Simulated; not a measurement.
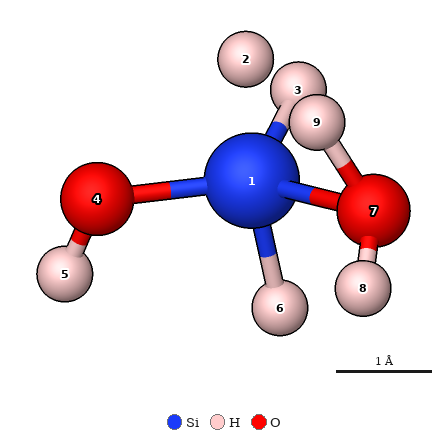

The starting structure (ball-and-stick view, seen at a tilt; atoms are numbered from 1 in the order of the input). Bond lengths as drawn: H–O 0.97 to 1.15 Å, H–Si 1.48 to 1.51 Å and O–Si 1.67 to 1.87 Å.

Molecular dynamics, with input and output: SiH6O2 (part 1 of 4)

- system: SiH6O2
- method: RKS CAM-B3LYP/6-31G*

It belongs to a series of runs on one base structure; here: dynamics from the highest image of the converged band. Figures and captions count atoms from 1; the log counts them from 0 in places.

## The input
```yaml
crystal:
  periodic: [false, false, false]
  atoms:
    - { symbol: Si, position_ang: [0.229915, -0.107683, -0.117904] }
    - { symbol: H, position_ang: [0.643624, 0.3078, 1.511732] }
    - { symbol: H, position_ang: [1.4951, 0.496036, -0.591403] }
    - { symbol: O, position_ang: [-1.139067, 0.810419, 0.125809] }
    - { symbol: H, position_ang: [-1.749798, 0.722281, -0.619432] }
    - { symbol: H, position_ang: [-0.222388, -0.916771, -1.307249] }
    - { symbol: O, position_ang: [0.535604, -1.675852, 0.852592] }
    - { symbol: H, position_ang: [-0.219209, -2.284414, 0.93354] }
    - { symbol: H, position_ang: [0.60372, -0.805015, 1.607916] }
basis:
  gaussian: { orbitals: "6-31G*" }
hamiltonian:
  xc: cam_b3lyp
md:
  timestep: 0.5
  n_steps: 200
  ensemble: nve
  temperature: 300.0
  initial_velocities: maxwell_boltzmann
  seed: 10037
```

Run on 2 threads of AMD EPYC (Zen 3), 32 GiB of memory available, shared host.

Launched with:
```bash
dft run input.yaml --threads 2 --pin off --max-ram 3072MiB --backend cpu --events-out ev --progress --plain --runs-dir out
```

## The program's output
```
Engine: dft, x86_64-unknown-linux-gnu
Functional definition: CAM-B3LYP
  parameter alpha = 0.19
  parameter beta = 0.46
  parameter omega = 0.33/bohr
  parameter ac = 0.81
  exchange = (1 - alpha - beta)*b88_x + beta*b88_x_sr(omega) + alpha*exact_x + beta*exact_x_lr(omega)
  correlation = (1 - ac)*vwn5_c + ac*lyp_c
654 factors; integrals over basis functions are off by at most 5.8e-4 eV
255 factors; integrals over basis functions are off by at most 5.5e-7 eV
mean field evaluation 1: about -12060.6475 eV, gradient 5.8e1 eV
mean field evaluation 2: about -12056.7470 eV, gradient 7.6e1 eV
mean field evaluation 4: about -12066.2156 eV, gradient 6.5e-1 eV
mean field evaluation 8: about -12066.2298 eV, gradient 2.7e-2 eV
mean field -12066.22982186 eV, -443.4257671689 hartree, gradient 2.1e-5 eV, S^2 0.000000; 0 other end points of the search recorded, 0 dependent functions left out
the calculation of the forces begins
reference -12066.22992445 eV, -443.4257709393 hartree; 18, 18 occupied and 43, 43 virtual orbitals, 654 factors
md step     0: t =     0.00 fs  T =   300.0 K  F+E_penalty+E_count = -12066.22982186 eV  E_kin = 0.271446 eV  conserved = -12065.95837586 eV  (24 SCF iters)
these checks for a lower state are left out or cut short: starts, cluster_reference, orbital_swaps, neighbouring_geometries, increment
654 factors; integrals over basis functions are off by at most 5.8e-4 eV
255 factors; integrals over basis functions are off by at most 5.5e-7 eV
mean field evaluation 16: about -12066.2139 eV, gradient 2.0e-3 eV
mean field -12066.22690585 eV, -443.4256600076 hartree, gradient 7.6e-5 eV, S^2 0.000000; 0 other end points of the search recorded, 0 dependent functions left out
the calculation of the forces begins
reference -12066.22700833 eV, -443.4256637737 hartree; 18, 18 occupied and 43, 43 virtual orbitals, 654 factors
md step     1: t =     0.50 fs  T =   296.8 K  F+E_penalty+E_count = -12066.22690585 eV  E_kin = 0.268533 eV  conserved = -12065.95837287 eV  (26 SCF iters)
[... from here on the SCF iterations and repeated set-up lines of each step are left out, up to the last step ...]
md step     2: t =     1.00 fs  T =   287.4 K  F+E_penalty+E_count = -12066.21839404 eV  E_kin = 0.260066 eV  conserved = -12065.95832801 eV  (25 SCF iters)
md step     3: t =     1.50 fs  T =   272.8 K  F+E_penalty+E_count = -12066.20507404 eV  E_kin = 0.246815 eV  conserved = -12065.95825933 eV  (25 SCF iters)
md step     4: t =     2.00 fs  T =   254.1 K  F+E_penalty+E_count = -12066.18811172 eV  E_kin = 0.229924 eV  conserved = -12065.95818736 eV  (24 SCF iters)
md step     5: t =     2.50 fs  T =   232.8 K  F+E_penalty+E_count = -12066.16872969 eV  E_kin = 0.210604 eV  conserved = -12065.95812615 eV  (23 SCF iters)
md step     6: t =     3.00 fs  T =   209.9 K  F+E_penalty+E_count = -12066.14798558 eV  E_kin = 0.189908 eV  conserved = -12065.95807796 eV  (24 SCF iters)
md step     7: t =     3.50 fs  T =   186.4 K  F+E_penalty+E_count = -12066.12673146 eV  E_kin = 0.168697 eV  conserved = -12065.95803422 eV  (24 SCF iters)
md step     8: t =     4.00 fs  T =   163.3 K  F+E_penalty+E_count = -12066.10574147 eV  E_kin = 0.147759 eV  conserved = -12065.95798198 eV  (24 SCF iters)
md step     9: t =     4.50 fs  T =   141.5 K  F+E_penalty+E_count = -12066.08591026 eV  E_kin = 0.127998 eV  conserved = -12065.95791215 eV  (24 SCF iters)
md step    10: t =     5.00 fs  T =   122.2 K  F+E_penalty+E_count = -12066.06839358 eV  E_kin = 0.110568 eV  conserved = -12065.95782602 eV  (24 SCF iters)
md step    11: t =     5.50 fs  T =   107.0 K  F+E_penalty+E_count = -12066.05458938 eV  E_kin = 0.096853 eV  conserved = -12065.95773680 eV  (24 SCF iters)
md step    12: t =     6.00 fs  T =    97.6 K  F+E_penalty+E_count = -12066.04593392 eV  E_kin = 0.088269 eV  conserved = -12065.95766515 eV  (24 SCF iters)
md step    13: t =     6.50 fs  T =    95.0 K  F+E_penalty+E_count = -12066.04358032 eV  E_kin = 0.085949 eV  conserved = -12065.95763143 eV  (25 SCF iters)
md step    14: t =     7.00 fs  T =   100.0 K  F+E_penalty+E_count = -12066.04809126 eV  E_kin = 0.090446 eV  conserved = -12065.95764563 eV  (26 SCF iters)
md step    15: t =     7.50 fs  T =   112.3 K  F+E_penalty+E_count = -12066.05929018 eV  E_kin = 0.101588 eV  conserved = -12065.95770258 eV  (26 SCF iters)
md step    16: t =     8.00 fs  T =   131.0 K  F+E_penalty+E_count = -12066.07634400 eV  E_kin = 0.118559 eV  conserved = -12065.95778464 eV  (26 SCF iters)
md step    17: t =     8.50 fs  T =   154.9 K  F+E_penalty+E_count = -12066.09803934 eV  E_kin = 0.140170 eV  conserved = -12065.95786947 eV  (26 SCF iters)
md step    18: t =     9.00 fs  T =   182.6 K  F+E_penalty+E_count = -12066.12312597 eV  E_kin = 0.165185 eV  conserved = -12065.95794055 eV  (26 SCF iters)
md step    19: t =     9.50 fs  T =   212.8 K  F+E_penalty+E_count = -12066.15057593 eV  E_kin = 0.192584 eV  conserved = -12065.95799241 eV  (25 SCF iters)
md step    20: t =    10.00 fs  T =   244.9 K  F+E_penalty+E_count = -12066.17966527 eV  E_kin = 0.221634 eV  conserved = -12065.95803097 eV  (26 SCF iters)
md step    21: t =    10.50 fs  T =   278.3 K  F+E_penalty+E_count = -12066.20987385 eV  E_kin = 0.251805 eV  conserved = -12065.95806925 eV  (26 SCF iters)
md step    22: t =    11.00 fs  T =   312.3 K  F+E_penalty+E_count = -12066.24068046 eV  E_kin = 0.282561 eV  conserved = -12065.95811939 eV  (25 SCF iters)
md step    23: t =    11.50 fs  T =   346.1 K  F+E_penalty+E_count = -12066.27137378 eV  E_kin = 0.313188 eV  conserved = -12065.95818536 eV  (25 SCF iters)
md step    24: t =    12.00 fs  T =   378.8 K  F+E_penalty+E_count = -12066.30098542 eV  E_kin = 0.342724 eV  conserved = -12065.95826121 eV  (26 SCF iters)
md step    25: t =    12.50 fs  T =   409.0 K  F+E_penalty+E_count = -12066.32838897 eV  E_kin = 0.370057 eV  conserved = -12065.95833186 eV  (26 SCF iters)
md step    26: t =    13.00 fs  T =   435.6 K  F+E_penalty+E_count = -12066.35254528 eV  E_kin = 0.394168 eV  conserved = -12065.95837769 eV  (29 SCF iters)
md step    27: t =    13.50 fs  T =   458.0 K  F+E_penalty+E_count = -12066.37281600 eV  E_kin = 0.414434 eV  conserved = -12065.95838187 eV  (28 SCF iters)
md step    28: t =    14.00 fs  T =   476.2 K  F+E_penalty+E_count = -12066.38923307 eV  E_kin = 0.430896 eV  conserved = -12065.95833672 eV  (28 SCF iters)
md step    29: t =    14.50 fs  T =   491.1 K  F+E_penalty+E_count = -12066.40261576 eV  E_kin = 0.444367 eV  conserved = -12065.95824843 eV  (28 SCF iters)
md step    30: t =    15.00 fs  T =   504.3 K  F+E_penalty+E_count = -12066.41446724 eV  E_kin = 0.456331 eV  conserved = -12065.95813618 eV  (28 SCF iters)
md step    31: t =    15.50 fs  T =   517.9 K  F+E_penalty+E_count = -12066.42666805 eV  E_kin = 0.468643 eV  conserved = -12065.95802546 eV  (25 SCF iters)
md step    32: t =    16.00 fs  T =   534.0 K  F+E_penalty+E_count = -12066.44107025 eV  E_kin = 0.483131 eV  conserved = -12065.95793942 eV  (26 SCF iters)
md step    33: t =    16.50 fs  T =   554.0 K  F+E_penalty+E_count = -12066.45913192 eV  E_kin = 0.501240 eV  conserved = -12065.95789150 eV  (26 SCF iters)
md step    34: t =    17.00 fs  T =   578.9 K  F+E_penalty+E_count = -12066.48169637 eV  E_kin = 0.523812 eV  conserved = -12065.95788486 eV  (26 SCF iters)
md step    35: t =    17.50 fs  T =   609.0 K  F+E_penalty+E_count = -12066.50893294 eV  E_kin = 0.551017 eV  conserved = -12065.95791564 eV  (27 SCF iters)
md step    36: t =    18.00 fs  T =   643.7 K  F+E_penalty+E_count = -12066.54039147 eV  E_kin = 0.582414 eV  conserved = -12065.95797711 eV  (26 SCF iters)
md step    37: t =    18.50 fs  T =   682.0 K  F+E_penalty+E_count = -12066.57510774 eV  E_kin = 0.617046 eV  conserved = -12065.95806221 eV  (26 SCF iters)
md step    38: t =    19.00 fs  T =   722.3 K  F+E_penalty+E_count = -12066.61172257 eV  E_kin = 0.653560 eV  conserved = -12065.95816296 eV  (26 SCF iters)
md step    39: t =    19.50 fs  T =   763.0 K  F+E_penalty+E_count = -12066.64861370 eV  E_kin = 0.690343 eV  conserved = -12065.95827057 eV  (25 SCF iters)
md step    40: t =    20.00 fs  T =   802.0 K  F+E_penalty+E_count = -12066.68404494 eV  E_kin = 0.725670 eV  conserved = -12065.95837532 eV  (25 SCF iters)
md step    41: t =    20.50 fs  T =   837.6 K  F+E_penalty+E_count = -12066.71633079 eV  E_kin = 0.757863 eV  conserved = -12065.95846786 eV  (25 SCF iters)
md step    42: t =    21.00 fs  T =   868.1 K  F+E_penalty+E_count = -12066.74400385 eV  E_kin = 0.785466 eV  conserved = -12065.95853815 eV  (25 SCF iters)
md step    43: t =    21.50 fs  T =   892.4 K  F+E_penalty+E_count = -12066.76599054 eV  E_kin = 0.807417 eV  conserved = -12065.95857359 eV  (25 SCF iters)
md step    44: t =    22.00 fs  T =   909.9 K  F+E_penalty+E_count = -12066.78181728 eV  E_kin = 0.823258 eV  conserved = -12065.95855891 eV  (25 SCF iters)
md step    45: t =    22.50 fs  T =   921.0 K  F+E_penalty+E_count = -12066.79183888 eV  E_kin = 0.833357 eV  conserved = -12065.95848222 eV  (25 SCF iters)
md step    46: t =    23.00 fs  T =   927.3 K  F+E_penalty+E_count = -12066.79739232 eV  E_kin = 0.839045 eV  conserved = -12065.95834752 eV  (25 SCF iters)
md step    47: t =    23.50 fs  T =   931.1 K  F+E_penalty+E_count = -12066.80070356 eV  E_kin = 0.842522 eV  conserved = -12065.95818163 eV  (25 SCF iters)
md step    48: t =    24.00 fs  T =   935.4 K  F+E_penalty+E_count = -12066.80444273 eV  E_kin = 0.846412 eV  conserved = -12065.95803077 eV  (25 SCF iters)
md step    49: t =    24.50 fs  T =   942.8 K  F+E_penalty+E_count = -12066.81100729 eV  E_kin = 0.853067 eV  conserved = -12065.95794067 eV  (25 SCF iters)
md step    50: t =    25.00 fs  T =   954.8 K  F+E_penalty+E_count = -12066.82181669 eV  E_kin = 0.863880 eV  conserved = -12065.95793670 eV  (26 SCF iters)
md step    51: t =    25.50 fs  T =   971.4 K  F+E_penalty+E_count = -12066.83692525 eV  E_kin = 0.878913 eV  conserved = -12065.95801257 eV  (25 SCF iters)
md step    52: t =    26.00 fs  T =   991.3 K  F+E_penalty+E_count = -12066.85511055 eV  E_kin = 0.896974 eV  conserved = -12065.95813665 eV  (26 SCF iters)
md step    53: t =    26.50 fs  T =  1012.5 K  F+E_penalty+E_count = -12066.87435534 eV  E_kin = 0.916088 eV  conserved = -12065.95826714 eV  (26 SCF iters)
md step    54: t =    27.00 fs  T =  1032.4 K  F+E_penalty+E_count = -12066.89249250 eV  E_kin = 0.934124 eV  conserved = -12065.95836851 eV  (25 SCF iters)
md step    55: t =    27.50 fs  T =  1049.2 K  F+E_penalty+E_count = -12066.90776995 eV  E_kin = 0.949350 eV  conserved = -12065.95842004 eV  (26 SCF iters)
md step    56: t =    28.00 fs  T =  1061.8 K  F+E_penalty+E_count = -12066.91919277 eV  E_kin = 0.960775 eV  conserved = -12065.95841796 eV  (25 SCF iters)
md step    57: t =    28.50 fs  T =  1070.1 K  F+E_penalty+E_count = -12066.92660632 eV  E_kin = 0.968233 eV  conserved = -12065.95837283 eV  (25 SCF iters)
md step    58: t =    29.00 fs  T =  1074.5 K  F+E_penalty+E_count = -12066.93055492 eV  E_kin = 0.972249 eV  conserved = -12065.95830571 eV  (26 SCF iters)
md step    59: t =    29.50 fs  T =  1076.2 K  F+E_penalty+E_count = -12066.93197993 eV  E_kin = 0.973738 eV  conserved = -12065.95824150 eV  (25 SCF iters)
md step    60: t =    30.00 fs  T =  1076.1 K  F+E_penalty+E_count = -12066.93186075 eV  E_kin = 0.973662 eV  conserved = -12065.95819907 eV  (26 SCF iters)
md step    61: t =    30.50 fs  T =  1075.1 K  F+E_penalty+E_count = -12066.93094518 eV  E_kin = 0.972764 eV  conserved = -12065.95818154 eV  (27 SCF iters)
md step    62: t =    31.00 fs  T =  1073.7 K  F+E_penalty+E_count = -12066.92970466 eV  E_kin = 0.971529 eV  conserved = -12065.95817546 eV  (27 SCF iters)
md step    63: t =    31.50 fs  T =  1072.4 K  F+E_penalty+E_count = -12066.92852364 eV  E_kin = 0.970363 eV  conserved = -12065.95816024 eV  (27 SCF iters)
md step    64: t =    32.00 fs  T =  1071.9 K  F+E_penalty+E_count = -12066.92796734 eV  E_kin = 0.969842 eV  conserved = -12065.95812579 eV  (27 SCF iters)
md step    65: t =    32.50 fs  T =  1072.9 K  F+E_penalty+E_count = -12066.92889288 eV  E_kin = 0.970812 eV  conserved = -12065.95808072 eV  (26 SCF iters)
md step    66: t =    33.00 fs  T =  1076.7 K  F+E_penalty+E_count = -12066.93228632 eV  E_kin = 0.974239 eV  conserved = -12065.95804736 eV  (26 SCF iters)
md step    67: t =    33.50 fs  T =  1084.0 K  F+E_penalty+E_count = -12066.93890387 eV  E_kin = 0.980856 eV  conserved = -12065.95804826 eV  (25 SCF iters)
md step    68: t =    34.00 fs  T =  1095.1 K  F+E_penalty+E_count = -12066.94891871 eV  E_kin = 0.990825 eV  conserved = -12065.95809372 eV  (26 SCF iters)
md step    69: t =    34.50 fs  T =  1109.1 K  F+E_penalty+E_count = -12066.96175266 eV  E_kin = 1.003573 eV  conserved = -12065.95817944 eV  (26 SCF iters)
md step    70: t =    35.00 fs  T =  1124.9 K  F+E_penalty+E_count = -12066.97614940 eV  E_kin = 1.017861 eV  conserved = -12065.95828800 eV  (26 SCF iters)
md step    71: t =    35.50 fs  T =  1140.6 K  F+E_penalty+E_count = -12066.99045422 eV  E_kin = 1.032060 eV  conserved = -12065.95839413 eV  (27 SCF iters)
md step    72: t =    36.00 fs  T =  1154.4 K  F+E_penalty+E_count = -12067.00302234 eV  E_kin = 1.044553 eV  conserved = -12065.95846915 eV  (27 SCF iters)
md step    73: t =    36.50 fs  T =  1165.1 K  F+E_penalty+E_count = -12067.01268125 eV  E_kin = 1.054195 eV  conserved = -12065.95848582 eV  (27 SCF iters)
md step    74: t =    37.00 fs  T =  1172.3 K  F+E_penalty+E_count = -12067.01916078 eV  E_kin = 1.060734 eV  conserved = -12065.95842676 eV  (27 SCF iters)
md step    75: t =    37.50 fs  T =  1177.1 K  F+E_penalty+E_count = -12067.02335877 eV  E_kin = 1.065063 eV  conserved = -12065.95829545 eV  (26 SCF iters)
md step    76: t =    38.00 fs  T =  1181.6 K  F+E_penalty+E_count = -12067.02727164 eV  E_kin = 1.069145 eV  conserved = -12065.95812620 eV  (27 SCF iters)
md step    77: t =    38.50 fs  T =  1188.6 K  F+E_penalty+E_count = -12067.03345721 eV  E_kin = 1.075476 eV  conserved = -12065.95798104 eV  (27 SCF iters)
md step    78: t =    39.00 fs  T =  1200.4 K  F+E_penalty+E_count = -12067.04409100 eV  E_kin = 1.086164 eV  conserved = -12065.95792651 eV  (25 SCF iters)
md step    79: t =    39.50 fs  T =  1217.9 K  F+E_penalty+E_count = -12067.05996377 eV  E_kin = 1.101964 eV  conserved = -12065.95799941 eV  (26 SCF iters)
md step    80: t =    40.00 fs  T =  1239.8 K  F+E_penalty+E_count = -12067.07993355 eV  E_kin = 1.121751 eV  conserved = -12065.95818254 eV  (27 SCF iters)
md step    81: t =    40.50 fs  T =  1263.0 K  F+E_penalty+E_count = -12067.10118289 eV  E_kin = 1.142772 eV  conserved = -12065.95841126 eV  (27 SCF iters)
md step    82: t =    41.00 fs  T =  1283.8 K  F+E_penalty+E_count = -12067.12018424 eV  E_kin = 1.161577 eV  conserved = -12065.95860725 eV  (27 SCF iters)
md step    83: t =    41.50 fs  T =  1298.8 K  F+E_penalty+E_count = -12067.13387960 eV  E_kin = 1.175165 eV  conserved = -12065.95871450 eV  (27 SCF iters)
md step    84: t =    42.00 fs  T =  1306.1 K  F+E_penalty+E_count = -12067.14054004 eV  E_kin = 1.181824 eV  conserved = -12065.95871578 eV  (26 SCF iters)
md step    85: t =    42.50 fs  T =  1305.7 K  F+E_penalty+E_count = -12067.14004724 eV  E_kin = 1.181420 eV  conserved = -12065.95862767 eV  (25 SCF iters)
md step    86: t =    43.00 fs  T =  1298.8 K  F+E_penalty+E_count = -12067.13366275 eV  E_kin = 1.175179 eV  conserved = -12065.95848363 eV  (25 SCF iters)
md step    87: t =    43.50 fs  T =  1287.8 K  F+E_penalty+E_count = -12067.12351903 eV  E_kin = 1.165199 eV  conserved = -12065.95831993 eV  (25 SCF iters)
md step    88: t =    44.00 fs  T =  1275.3 K  F+E_penalty+E_count = -12067.11205746 eV  E_kin = 1.153891 eV  conserved = -12065.95816644 eV  (26 SCF iters)
md step    89: t =    44.50 fs  T =  1263.8 K  F+E_penalty+E_count = -12067.10156933 eV  E_kin = 1.143529 eV  conserved = -12065.95804056 eV  (25 SCF iters)
md step    90: t =    45.00 fs  T =  1255.5 K  F+E_penalty+E_count = -12067.09393376 eV  E_kin = 1.135987 eV  conserved = -12065.95794709 eV  (26 SCF iters)
md step    91: t =    45.50 fs  T =  1251.9 K  F+E_penalty+E_count = -12067.09057164 eV  E_kin = 1.132699 eV  conserved = -12065.95787243 eV  (26 SCF iters)
md step    92: t =    46.00 fs  T =  1254.2 K  F+E_penalty+E_count = -12067.09260410 eV  E_kin = 1.134798 eV  conserved = -12065.95780567 eV  (26 SCF iters)
md step    93: t =    46.50 fs  T =  1263.5 K  F+E_penalty+E_count = -12067.10103087 eV  E_kin = 1.143285 eV  conserved = -12065.95774562 eV  (26 SCF iters)
md step    94: t =    47.00 fs  T =  1280.9 K  F+E_penalty+E_count = -12067.11673691 eV  E_kin = 1.159023 eV  conserved = -12065.95771370 eV  (26 SCF iters)
md step    95: t =    47.50 fs  T =  1306.8 K  F+E_penalty+E_count = -12067.14015632 eV  E_kin = 1.182407 eV  conserved = -12065.95774941 eV  (25 SCF iters)
md step    96: t =    48.00 fs  T =  1340.4 K  F+E_penalty+E_count = -12067.17068383 eV  E_kin = 1.212800 eV  conserved = -12065.95788427 eV  (26 SCF iters)
md step    97: t =    48.50 fs  T =  1379.4 K  F+E_penalty+E_count = -12067.20622707 eV  E_kin = 1.248116 eV  conserved = -12065.95811123 eV  (26 SCF iters)
md step    98: t =    49.00 fs  T =  1420.1 K  F+E_penalty+E_count = -12067.24333972 eV  E_kin = 1.284962 eV  conserved = -12065.95837751 eV  (25 SCF iters)
md step    99: t =    49.50 fs  T =  1458.2 K  F+E_penalty+E_count = -12067.27803185 eV  E_kin = 1.319423 eV  conserved = -12065.95860926 eV  (26 SCF iters)
md step   100: t =    50.00 fs  T =  1490.0 K  F+E_penalty+E_count = -12067.30689472 eV  E_kin = 1.348149 eV  conserved = -12065.95874573 eV  (25 SCF iters)
md step   101: t =    50.50 fs  T =  1513.3 K  F+E_penalty+E_count = -12067.32802255 eV  E_kin = 1.369268 eV  conserved = -12065.95875483 eV  (26 SCF iters)
md step   102: t =    51.00 fs  T =  1528.3 K  F+E_penalty+E_count = -12067.34145129 eV  E_kin = 1.382800 eV  conserved = -12065.95865085 eV  (24 SCF iters)
md step   103: t =    51.50 fs  T =  1536.8 K  F+E_penalty+E_count = -12067.34902864 eV  E_kin = 1.390568 eV  conserved = -12065.95846068 eV  (25 SCF iters)
md step   104: t =    52.00 fs  T =  1542.5 K  F+E_penalty+E_count = -12067.35390642 eV  E_kin = 1.395669 eV  conserved = -12065.95823700 eV  (25 SCF iters)
md step   105: t =    52.50 fs  T =  1549.1 K  F+E_penalty+E_count = -12067.35968695 eV  E_kin = 1.401641 eV  conserved = -12065.95804545 eV  (26 SCF iters)
```

The CAM-B3LYP/6-31G* dynamics run behind this (9 atoms in its input) took 5 min of wall time on 2 threads of AMD EPYC 7R43 (Zen 3). The machine was shared, and the program was a development build.
